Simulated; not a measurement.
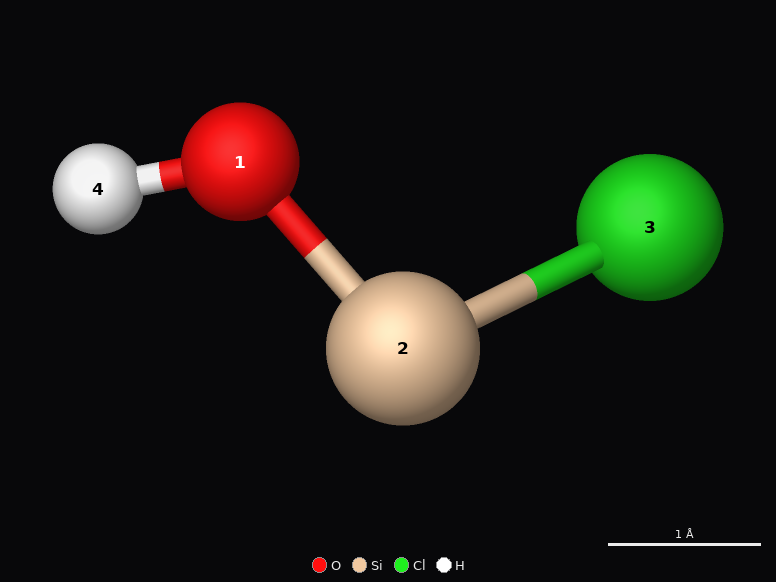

Source: calculation with the program.

Numbered structure. Geometry: moved along internal coordinates away from the minimum.

Give the bond lengths.

```csv
bond,length (Å),order
O1–Si2,1.637,single
O1–H4,0.963,single
Si2–Cl3,2.110,single
```

Run time: the run behind this (4 atoms in its input) took 1.1 s of wall time on 2 threads (processor not recorded). The program was a development build.
